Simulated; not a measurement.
**HfTa2 in the C11b ordering: electron–phonon coupling and resistivity**

Question: is the lattice of HfTa2 in the C11b ordering stable, and if so, what are its coupling constant and resistivity?

Method: DFT PBEsol, scalar-relativistic, plane waves, PAW.

The structure was built from a prototype and need not be the compound's stable phase.

## 1. The structure

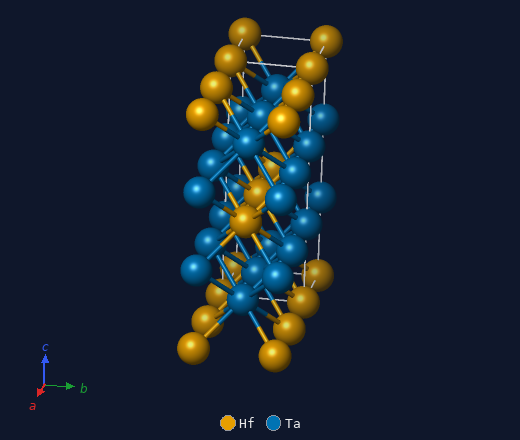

The starting structure, seen slightly off an axis (hafnium orange, tantalum blue). 3×1×1 cells are drawn. This picture shows the conventional cell, with its axes. Some periodic images of atoms are drawn too.

## 2. Rough relaxation

The start is far from rest, so a relaxation with loose thresholds does the first part.

File input.yaml:

```yaml
crystal:
  lattice:
    - [3.3953, 0.0, 0.0]
    - [0.0, 3.3953, 0.0]
    - [1.69765, 1.69765, 5.09294]
  atoms:
    - { symbol: Hf, position: [0.0, 0.0, 0.0] }
    - { symbol: Ta, position: [0.66666667, 0.66666667, 0.66666667] }
    - { symbol: Ta, position: [0.33333333, 0.33333333, 0.33333333] }
kpoints:
  mp_grid: { grid: [6, 6, 6] }
hamiltonian:
  xc: pbesol
scf:
  occupations: { method: gaussian, width: 0.1 }
output:
  forces: true
  stress: true
  eigenvalues: true
relax:
  adjacent_minimum: "off"
  f_tol: 0.05
  max_steps: 80
  cell: { stress_tol: 0.5 }
```

Command:

```console
$ dft run input.yaml --threads 4 --pin off --max-ram 8192MiB --backend cpu --events-out ev --progress --plain --runs-dir out
```

Numbers of over 12 decimals in the logs are rounded to 6 here.

Log:

```text
The last accepted step is kept in <dir> (removed where the run ends without a failure and the disk answers)
Engine: dft, aarch64-unknown-linux-gnu
Pseudopotentials: kind: paw
Pseudopotential: Hf, paw, valence charge 26, recommended cutoff 420 eV (normal), Hf.paw
Pseudopotential: Ta, paw, valence charge 13, recommended cutoff 420 eV (normal), Ta.paw
Functional definition: PBEsol
  exchange = pbesol_x
  correlation = pbesol_c
Crystal: 3 atoms, lattice volume = 58.712 Å³
Basis set: ecut = 420 eV, 1169 PW (Γ), exchange–correlation on 48×48×80 points (8 copies of the dense FFT grid, shifted against one another)
Bands: 32, of which v1, the nominal top of the filled ones, is band 26 counted from 1 (25 counted from 0)
Symmetry: 16 space group operations
Space group: I4/mmm (ITA 139), of the structure as read, at distance tolerance 3.9e-5 Å
k-points: 30 of 216
Non-local potential: Hf, projectors of the file, l = 0: 3, l = 1: 2, l = 2: 2, l = 3: 3
Non-local potential: Ta, projectors of the file, l = 0: 3, l = 1: 2, l = 2: 2, l = 3: 1
PAW form: soft (Blöchl's): semilocal exchange-correlation on the pseudo side does not see the compensation charge
PAW frozen core: Hf, regenerated for the run's functional, and the local potential with it (the file was generated under x = pbe(κ = 0.804, μ = 0.219515), c = pbe(β = 0.066725))
PAW frozen core: Ta, regenerated for the run's functional, and the local potential with it (the file was generated under x = pbe(κ = 0.804, μ = 0.219515), c = pbe(β = 0.066725))
PAW one-centre angular grid: Hf, 590 points (default); XC on 64 Gauss nodes
PAW one-centre angular grid: Ta, 590 points (default); XC on 64 Gauss nodes
Initial density: superposition of atomic densities (neutral atoms: chi_scale 0, normalization atom), corrected by the library's trained network
Initial wavefunctions: pseudopotential atomic-orbital guess
Functional: x = pbesol(κ = 0.804, μ = 0.123457), c = pbesol(β = 0.046)
SCF iter   1: F=—  HF=-35210.492088 eV  |F-HF|=—  |Δ(HF+E_count)|=         —  Δρ=4.50e-3  dr2=3.11e-2  ethr=1.77e-3  ⟨swp⟩=4.7  Hψ=3750  notcnv=0
preconditioner: auto → Kerker (q_TF=auto, 2.674 Å⁻¹)  [metal: Δε(μ)=0.004 eV  Ē_g=8.953 eV  σ=0.100 eV  W_gap=0.02  n_scr=24 (ndim 8)  ℏωp=25.6 eV  f_vac=0.000  D(μ)=6.76/eV (n_scr^D=110)]
SCF iter   2: F=—  HF=-35210.489018 eV  |F-HF|=—  |Δ(HF+E_count)|=   3.07e-3  Δρ=2.53e-3  dr2=9.40e-3  ethr=5.99e-5  ⟨swp⟩=1.2  Hψ=1221  notcnv=0
SCF iter   3: F=—  HF=-35210.487542 eV  |F-HF|=—  |Δ(HF+E_count)|=   1.48e-3  Δρ=3.06e-4  dr2=6.33e-5  ethr=1.81e-5  ⟨swp⟩=2.0  Hψ=1134  notcnv=0
SCF iter   4: F=—  HF=-35210.487545 eV  |F-HF|=—  |Δ(HF+E_count)|=   2.24e-6  Δρ=2.33e-4  dr2=2.93e-5  ethr=1.22e-7  ⟨swp⟩=2.0  Hψ=1655  notcnv=0
SCF iter   5: F=—  HF=-35210.487503 eV  |F-HF|=—  |Δ(HF+E_count)|=   4.13e-5  Δρ=2.45e-5  dr2=3.72e-7  ethr=5.64e-8  ⟨swp⟩=2.0  Hψ=1651  notcnv=0
SCF iter   6: F=—  HF=-35210.487503 eV  |F-HF|=—  |Δ(HF+E_count)|=   1.82e-7  Δρ=8.74e-6  dr2=3.97e-8  ethr=1.92e-10  ⟨swp⟩=7.3  Hψ=3999  notcnv=0
SCF iter   7: F=-35210.487503 eV  HF=-35210.487503 eV  |F-HF|=8.46e-9  |Δ(HF+E_count)|=   1.56e-8  Δρ=3.62e-6  dr2=4.65e-9  ethr=7.63e-11  ⟨swp⟩=3.9  Hψ=2778  notcnv=0
SCF 1 converged in 7 iterations: F = -35210.487503 eV  dr2 = 4.65e-9
  greatest PAW one-centre occupation: 1.000 electrons in one spin orbital (limit 2), on the Ta atom at site 2 (counted from 0), in its partial waves of l = 0
relax step   1: F+E_penalty+E_count = -35210.48750318 eV  Δ(F+E_penalty+E_count) = +0.000e0 eV  max|allowed force component| = 1.294e0 eV/Å  Δτ_max = 0.0000 Å  P = -7.080 GPa  Ω = 58.712 Å³  (7 SCF iters, dr2 threshold 1.00e-7 eV, accepted)
Crystal: 3 atoms, lattice volume = 53.255 Å³
Basis set: ecut = 420 eV, 1045 PW (Γ), exchange–correlation on 48×48×80 points (8 copies of the dense FFT grid, shifted against one another)
Initial density: handed on by an earlier stage of this run
Initial wavefunctions: those handed on with the density
SCF iter   1: F=—  HF=-35210.958712 eV  |F-HF|=—  |Δ(HF+E_count)|=         —  Δρ=3.44e-2  dr2=2.70e0  ethr=3.10e-3  ⟨swp⟩=7.6  Hψ=4521  notcnv=0
preconditioner: auto → Kerker (q_TF=auto, 2.717 Å⁻¹)  [metal: Δε(μ)=0.035 eV  Ē_g=13.052 eV  σ=0.100 eV  W_gap=0.19  n_scr=24 (ndim 8)  ℏωp=29.7 eV  f_vac=0.000  D(μ)=3.23/eV (n_scr^D=32)]
SCF iter   2: F=—  HF=-35210.634905 eV  |F-HF|=—  |Δ(HF+E_count)|=   3.24e-1  Δρ=1.54e-2  dr2=5.30e-1  ethr=3.10e-3  ⟨swp⟩=2.1  Hψ=1304  notcnv=0  defer=26
SCF iter   3: F=—  HF=-35210.559979 eV  |F-HF|=—  |Δ(HF+E_count)|=   7.49e-2  Δρ=4.94e-3  dr2=3.08e-2  ethr=1.02e-3  ⟨swp⟩=2.1  Hψ=1483  notcnv=0  defer=39
SCF iter   4: F=—  HF=-35210.540079 eV  |F-HF|=—  |Δ(HF+E_count)|=   1.99e-2  Δρ=3.07e-3  dr2=8.15e-3  ethr=5.92e-5  ⟨swp⟩=2.0  Hψ=1682  notcnv=0  defer=40
SCF iter   5: F=—  HF=-35210.537941 eV  |F-HF|=—  |Δ(HF+E_count)|=   2.14e-3  Δρ=7.00e-4  dr2=2.82e-4  ethr=1.57e-5  ⟨swp⟩=2.0  Hψ=1634  notcnv=0  defer=40
SCF iter   6: F=—  HF=-35210.537855 eV  |F-HF|=—  |Δ(HF+E_count)|=   8.63e-5  Δρ=1.56e-4  dr2=1.29e-5  ethr=5.42e-7  ⟨swp⟩=2.0  Hψ=1682  notcnv=0  defer=39
SCF iter   7: F=—  HF=-35210.537860 eV  |F-HF|=—  |Δ(HF+E_count)|=   5.35e-6  Δρ=5.11e-5  dr2=1.56e-6  ethr=2.48e-8  ⟨swp⟩=2.0  Hψ=1594  notcnv=0  defer=39
SCF iter   8: F=-35210.537859 eV  HF=-35210.537859 eV  |F-HF|=9.80e-8  |Δ(HF+E_count)|=   1.81e-6  Δρ=1.31e-5  dr2=1.19e-7  ethr=5.77e-10  ⟨swp⟩=9.7  Hψ=4310  notcnv=0
SCF 2 converged in 8 iterations: F = -35210.537859 eV  dr2 = 1.19e-7
relax step   2: F+E_penalty+E_count = -35210.53785856 eV  Δ(F+E_penalty+E_count) = -5.036e-2 eV  max|allowed force component| = 1.473e0 eV/Å  Δτ_max = 0.1950 Å  P = +14.840 GPa  Ω = 53.255 Å³  energy of the carried Pulay correction = +1.625e-3 eV  (8 SCF iters, dr2 threshold 3.00e-7 eV, accepted)
Crystal: 3 atoms, lattice volume = 57.607 Å³
Basis set: ecut = 420 eV, 1141 PW (Γ), exchange–correlation on 48×48×80 points (8 copies of the dense FFT grid, shifted against one another)
iter 1 solved again at ethr=1.57e-3 eV; its pass at ethr=3.10e-3 eV (dr2=8.18e-1 eV) is discarded
SCF iter   1: F=—  HF=-35210.849771 eV  |F-HF|=—  |Δ(HF+E_count)|=         —  Δρ=1.78e-2  dr2=8.14e-1  ethr=1.57e-3  ⟨swp⟩=1.0  Hψ=5250  notcnv=0
preconditioner: auto → Kerker (q_TF=auto, 2.682 Å⁻¹)  [metal: Δε(μ)=0.051 eV  Ē_g=9.321 eV  σ=0.100 eV  W_gap=0.27  n_scr=24 (ndim 8)  ℏωp=25.9 eV  f_vac=0.000  D(μ)=4.71/eV (n_scr^D=54)]
SCF iter   2: F=—  HF=-35210.759436 eV  |F-HF|=—  |Δ(HF+E_count)|=   9.03e-2  Δρ=6.65e-3  dr2=1.08e-1  ethr=1.57e-3  ⟨swp⟩=2.3  Hψ=1226  notcnv=0
SCF iter   3: F=—  HF=-35210.744065 eV  |F-HF|=—  |Δ(HF+E_count)|=   1.54e-2  Δρ=2.32e-3  dr2=9.24e-3  ethr=2.07e-4  ⟨swp⟩=2.0  Hψ=1285  notcnv=0
SCF iter   4: F=—  HF=-35210.741121 eV  |F-HF|=—  |Δ(HF+E_count)|=   2.94e-3  Δρ=1.46e-3  dr2=2.14e-3  ethr=1.78e-5  ⟨swp⟩=2.0  Hψ=1633  notcnv=0  defer=1
SCF iter   5: F=—  HF=-35210.740549 eV  |F-HF|=—  |Δ(HF+E_count)|=   5.72e-4  Δρ=2.96e-4  dr2=5.58e-5  ethr=4.11e-6  ⟨swp⟩=2.0  Hψ=1160  notcnv=0  defer=1
SCF iter   6: F=—  HF=-35210.740526 eV  |F-HF|=—  |Δ(HF+E_count)|=   2.34e-5  Δρ=8.12e-5  dr2=8.29e-6  ethr=1.07e-7  ⟨swp⟩=2.0  Hψ=1675  notcnv=0  defer=1
SCF iter   7: F=-35210.740524 eV  HF=-35210.740525 eV  |F-HF|=4.00e-7  |Δ(HF+E_count)|=   1.01e-6  Δρ=1.85e-5  dr2=2.46e-7  ethr=5.77e-10  ⟨swp⟩=4.7  Hψ=4432  notcnv=0
SCF 3 converged in 7 iterations: F = -35210.740524 eV  dr2 = 2.46e-7
relax step   3: F+E_penalty+E_count = -35210.74052419 eV  Δ(F+E_penalty+E_count) = -2.027e-1 eV  max|allowed force component| = 4.862e-1 eV/Å  Δτ_max = 0.0828 Å  P = -2.807 GPa  Ω = 57.607 Å³  energy of the carried Pulay correction = +3.167e-4 eV  (7 SCF iters, dr2 threshold 3.00e-7 eV, accepted)
[...]
relax step   4: F+E_penalty+E_count = -35210.76177584 eV  Δ(F+E_penalty+E_count) = -2.125e-2 eV  max|allowed force component| = 6.016e-2 eV/Å  Δτ_max = 0.0262 Å  P = -0.566 GPa  Ω = 57.060 Å³  energy of the carried Pulay correction = +4.758e-4 eV  (7 SCF iters, dr2 threshold 3.00e-7 eV, accepted)
[...]
relax step   5: F+E_penalty+E_count = -35210.76227821 eV  Δ(F+E_penalty+E_count) = -5.024e-4 eV  max|allowed force component| = 1.689e-3 eV/Å  Δτ_max = 0.0025 Å  P = +0.060 GPa  Ω = 56.872 Å³  energy of the carried Pulay correction = +5.307e-4 eV  (5 SCF iters, dr2 threshold 3.00e-7 eV, accepted)
Initial wavefunctions: pseudopotential atomic-orbital guess (no wavefunctions were taken with the density)
iter 1 solved again at ethr=4.30e-8 eV; its pass at ethr=3.10e-3 eV (dr2=2.24e-5 eV) is discarded
SCF iter   1: F=—  HF=-35210.761783 eV  |F-HF|=—  |Δ(HF+E_count)|=         —  Δρ=4.62e-5  dr2=2.16e-7  ethr=4.30e-8  ⟨swp⟩=3.6  Hψ=5924  notcnv=0
preconditioner: auto → Kerker (q_TF=auto, 2.688 Å⁻¹)  [metal: Δε(μ)=0.008 eV  Ē_g=9.185 eV  σ=0.100 eV  W_gap=0.05  n_scr=24 (ndim 8)  ℏωp=26.1 eV  f_vac=0.000  D(μ)=3.98/eV (n_scr^D=32)]
SCF iter   2: F=—  HF=-35210.761773 eV  |F-HF|=—  |Δ(HF+E_count)|=   1.01e-5  Δρ=2.67e-5  dr2=1.47e-7  ethr=4.14e-10  ⟨swp⟩=2.1  Hψ=1691  notcnv=0
SCF iter   3: F=—  HF=-35210.761773 eV  |F-HF|=—  |Δ(HF+E_count)|=   1.48e-8  Δρ=1.58e-5  dr2=2.90e-8  ethr=2.82e-10  ⟨swp⟩=2.0  Hψ=1402  notcnv=0
SCF iter   4: F=-35210.761773 eV  HF=-35210.761773 eV  |F-HF|=2.55e-10  |Δ(HF+E_count)|=   1.41e-8  Δρ=2.71e-6  dr2=1.43e-9  ethr=5.77e-12  ⟨swp⟩=2.8  Hψ=3774  notcnv=0
SCF 6 converged in 4 iterations: F = -35210.761773 eV  dr2 = 1.43e-9
relax step   6: F+E_penalty+E_count = -35210.76177304 eV  Δ(F+E_penalty+E_count) = +5.052e-4 eV  max|allowed force component| = 1.528e-3 eV/Å  Δτ_max = 0.0000 Å  P = +0.055 GPa  Ω = 56.872 Å³  stress off target by 1.61e-1 GPa  SCF on the basis re-selected at this cell (its energy is not comparable with the rows above)  (4 SCF iters)
basis re-selected at this cell: Δ(F+E_penalty+E_count) = +5.052e-4 eV, ΔP = -0.005 GPa vs the last step (what re-selecting the basis moved, of the pressure what is left beyond the Pulay correction that the steps carried, after the strain that the cell walked since its last selection, with what the two solves' SCF thresholds leave and, on support functions, any second-order correction that the steps lacked; it is no m [...]
SCF converged after 4 iterations
Free energy (F): -35210.761773 eV
Harris-Foulkes:  -35210.761773 eV  (|F-HF|=2.55e-10)
Internal energy: -35210.741890 eV  (E = F + TS)
E sigma→0 (E₀):  -35210.751832 eV
Entropy (-TS):   -0.019883 eV (-6.628 meV/atom)
Fermi energy:    19.400564 eV
--- Per-component energies (eV) ---
  E_band       = -148.328919
  E_kinetic    = 1159.240052
  E_local      = -6572.495358  (includes V_loc(G=0)·N_el)
  E_nonlocal   = -1202.278470
  E_hartree    = 2977.019795
  E_xc         = -732.269103
  E_vxc        = -674.357883  (∫ρ·V_xc dr)
  E_paw        = -23353.109314  (= ΣΔE_a)
  E_vpaw       = 1187.520943  (= ΣTr[D̂ρ^β])
  E_aug_tail   = 0.000306  (compensation charges beyond the density's cutoff)
  E_ewald      = -7488.528182
  E_core_change = 1.678385  (= ΣΔE_core)
  E_smearing   = -0.019883  (= −TS)
  E_closure    = 0.000000  (closes the sum)
  Σ components = -35210.761773   (vs F -35210.761773, Δ=0.00e0)
--- Forces (eV/Å), atoms counted from 1 ---
  atom   1  Hf    -0.00000000     0.00000000    -0.00000000
  atom   2  Ta    -0.00000000     0.00000000     0.00152797
  atom   3  Ta     0.00000000     0.00000000    -0.00152797
  max |Σ_I F_I| component: 2.17e-19 eV/Å
--- Stress (GPa, compression-positive) ---
        0.001717       0.000000      -0.000000
        0.000000       0.001717       0.000000
       -0.000000       0.000000       0.161252
  P = ⅓ Tr σ = 0.0549 GPa (0.549 kbar)
--- Band table (eV; the first three rows and the last of 30) ---
  k-point 0: bands = [... 22 lower, 16.9466, 17.8966, 19.9610, 20.4361, 20.4361, 21.7011, 21.7011, 22.4613, ... 2 higher]
  k-point 1: bands = [... 22 lower, 16.6581, 18.3973, 20.0425, 20.3910, 20.3910, 21.0815, 21.0815, 23.0781, ... 2 higher]
  k-point 2: bands = [... 22 lower, 16.1919, 19.4305, 20.2371, 20.3052, 20.3052, 20.5417, 20.5417, 22.1619, ... 2 higher]
  k-point 29: bands = [... 22 lower, 18.1820, 18.2692, 18.3962, 18.5850, 19.9230, 20.6133, 23.0487, 23.2940, ... 2 higher]
--- Relaxed structure (5 steps of the walk, 5 accepted, 1 SCFs on fresh bases) ---
  F+E_penalty+E_count = -35210.76177304 eV   max|allowed force component| = 1.528e-3 eV/Å   (the final SCF, on the basis selected at the relaxed cell)
  cell:  # Å, volume = 56.8718 Å³
    - [3.360598, 0, 0.0]
    - [0, 3.360598, 0.0]
    - [1.680299, 1.680299, 5.035747]
  atoms:
    - { symbol: Hf, position: [0, 0, 0.0] }
    - { symbol: Ta, position: [0.680499, 0.680499, 0.639001] }
    - { symbol: Ta, position: [0.319501, 0.319501, 0.360999] }
```

Run time: 6.2 s. Hardware: 4 threads of Arm Neoverse V1, shared host; peak memory 0.41 GiB.

Step by step:

| step | energy less that of the first step (eV) | largest force component (eV/Å) | pressure (GPa) | volume (Å³) |
| --- | --- | --- | --- | --- |
| 1 | 0.0000 | 1.2935 | -7.08 | 58.71 |
| 2 | -0.0504 | 1.4729 | 14.84 | 53.26 |
| 3 | -0.2530 | 0.4862 | -2.81 | 57.61 |
| 4 | -0.2743 | 0.0602 | -0.57 | 57.06 |
| 5 | -0.2748 | 0.0017 | 0.06 | 56.87 |
| 6* | -0.2743 | 0.0015 | 0.05 | 56.87 |

Relaxation steps marked * repeat the geometry before them on a plane-wave basis chosen anew for their cell, so energy and pressure can jump there.

Forces are held to the 16 operations that the run works with; a distortion that breaks them can't arise in this run.

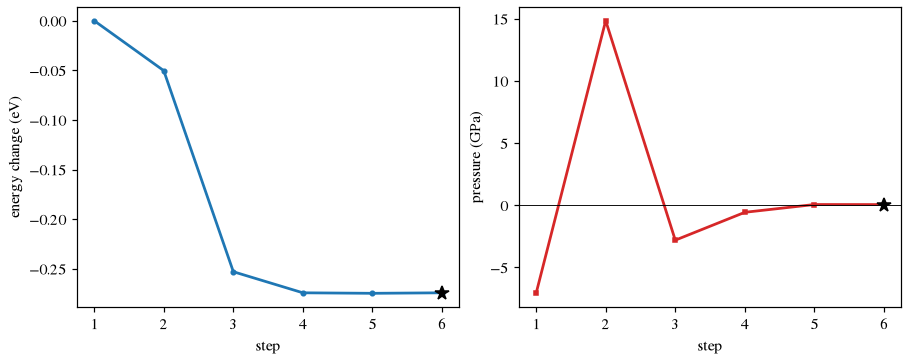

Energy and pressure along the relaxation. Stars mark steps on a basis chosen anew.

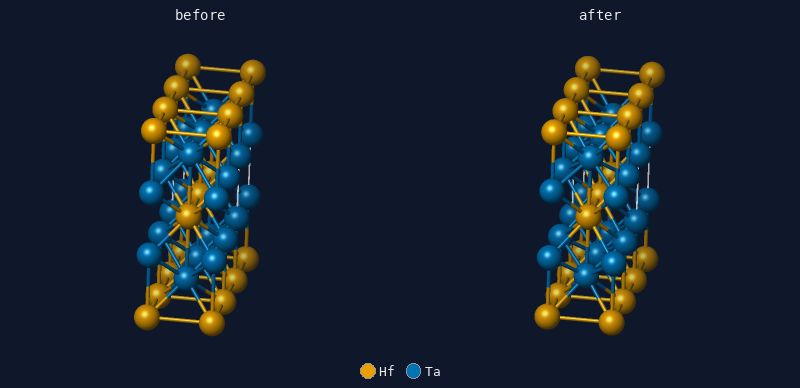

The structure before and after the relaxation, drawn at the same scale.

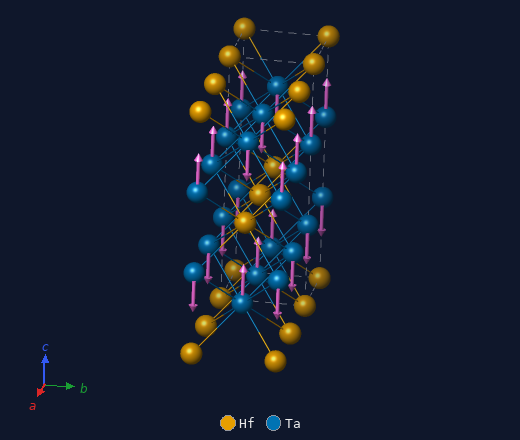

Displacements in the relaxation, exaggerated, measured against the changing cell; the longest in the cell stands for 0.14 Å. 3×1×1 conventional cells are drawn. Some periodic images of atoms are drawn too.

| conventional cell, symmetrised | before | after | change |
| --- | --- | --- | --- |
| a (Å) | 3.395 | 3.361 | -1.0 % |
| b (Å) | 3.395 | 3.361 | -1.0 % |
| c (Å) | 10.186 | 10.071 | -1.1 % |
| volume (Å³/atom) | 19.57 | 18.96 | -3.1 % |

The atoms that moved most (Å, as changes of fractional coordinates times the final cell):

| atom | dx | dy | dz | length |
| --- | --- | --- | --- | --- |
| Ta3 | 0.000 | 0.000 | 0.139 | 0.139 |
| Ta2 | 0.000 | 0.000 | -0.139 | 0.139 |

Final coordinates:

```
Hf Ta
1.0
     3.36060    0.00000    0.00000
     0.00000    3.36060    0.00000
     1.68030    1.68030    5.03575
Hf Ta
1 2
Direct
  0.00000 0.00000 0.00000
  0.68050 0.68050 0.63900
  0.31950 0.31950 0.36100
```

This step gave:

| Quantity | Value |
| --- | --- |
| pressure | 0.05490 GPa |
| volume per atom | 18.96 Å³ |
| metallic on mesh | yes |
| gap on the k-mesh | 0 eV |

The largest force is now 0.0015 eV/Å and the largest stress component 0.16 GPa.

## 3. Relaxing cell and atoms

The structure is brought to rest under this functional.

input.yaml, the sections that differ from step 2:

```yaml
crystal:
  lattice:
    - [3.3605977927, 0.0, 0.0]
    - [0.0, 3.3605977927, 0.0]
    - [1.6802988964, 1.6802988964, 5.0357467585]
  atoms:
    - { symbol: Hf, position: [0.0, 0.0, 0.0] }
    - { symbol: Ta, position: [0.6804993664, 0.6804993664, 0.6390012672] }
    - { symbol: Ta, position: [0.3195006336, 0.3195006336, 0.3609987328] }
kpoints:
  mp_grid: { grid: [10, 10, 10] }
relax:
  adjacent_minimum: "off"
  f_tol: 0.005
  max_steps: 80
  cell: { stress_tol: 0.05 }
# hamiltonian, scf, output: as in step 2
```

Log:

```text
[the first part of the log is left out]
  E_paw        = -23353.131791  (= ΣΔE_a)
  E_vpaw       = 1187.451954  (= ΣTr[D̂ρ^β])
  E_aug_tail   = 0.000295  (compensation charges beyond the density's cutoff)
  E_ewald      = -7488.361411
  E_core_change = 1.678385  (= ΣΔE_core)
  E_smearing   = -0.018813  (= −TS)
  E_closure    = -0.000000  (closes the sum)
  Σ components = -35210.779400   (vs F -35210.779400, Δ=0.00e0)
--- Forces (eV/Å), atoms counted from 1 ---
  atom   1  Hf     0.00000000     0.00000000     0.00000000
[...]
0.000000       0.000000       0.024406
  P = ⅓ Tr σ = 0.0038 GPa (0.038 kbar)
--- Band table (eV; the first three rows and the last of 102) ---
[...]
--- Relaxed structure (4 steps of the walk, 4 accepted, 1 SCFs on fresh bases) ---
[...]
cell:  # Å, volume = 56.7974 Å³
    - [3.341709, 0, -1.6589862259293814e-11]
    - [0, 3.341709, -1.6589858778447212e-11]
    - [1.670855, 1.670855, 5.086176]
  atoms:
    - { symbol: Hf, position: [0, 0, 1.1482729104335988e-19] }
    - { symbol: Ta, position: [0.679783, 0.679783, 0.640435] }
    - { symbol: Ta, position: [0.320217, 0.320217, 0.359565] }
```

Elapsed: 14 s, on 4 threads; peak memory 0.49 GiB; 54 s of CPU time.

Step by step:

| step | energy less that of the first step (eV) | largest force component (eV/Å) | pressure (GPa) | volume (Å³) |
| --- | --- | --- | --- | --- |
| 1 | 0.0000 | 0.0685 | 0.04 | 56.87 |
| 2 | -0.0025 | 0.0674 | -0.09 | 56.78 |
| 3 | -0.0028 | 0.0271 | 0.03 | 56.81 |
| 4 | -0.0028 | 0.0001 | 0.00 | 56.80 |
| 5 | -0.0028 | 0.0002 | 0.00 | 56.80 |

The log counts 1 steps on a newly chosen plane-wave basis, not all of them marked here; energy and pressure can jump at such steps.

| conventional cell, symmetrised | before | after | change |
| --- | --- | --- | --- |
| a (Å) | 3.361 | 3.342 | -0.6 % |
| b (Å) | 3.361 | 3.342 | -0.6 % |
| c (Å) | 10.071 | 10.172 | +1.0 % |
| volume (Å³/atom) | 18.96 | 18.93 | -0.1 % |

The relaxed structure:

```xyz
3
Lattice="3.3417 0.0000 0.0000 0.0000 3.3417 0.0000 1.6709 1.6709 5.0862" Properties=species:S:1:pos:R:3 pbc="T T T"
Hf    0.0000    0.0000    0.0000
Ta    3.3417    3.3417    3.2574
Ta    1.6709    1.6709    1.8288
```

Numbers from this step:

```yaml
pressure: 0.003805 GPa
volume_per_atom: 18.93 Å³
```

The largest force is now 2.5e-4 eV/Å and the largest stress component 0.024 GPa.

(Part 1 of 4 ends here.)

[Logs are printed without paths, hosts, clocks, repeated set-up lines and the standing remarks that a program may print on its own settings, such as how far it seeks lower states.]

[Hosts, paths, dates, database ids (printed as entryN), source tags and the programs' standing remarks are cut or masked in the printed files.]
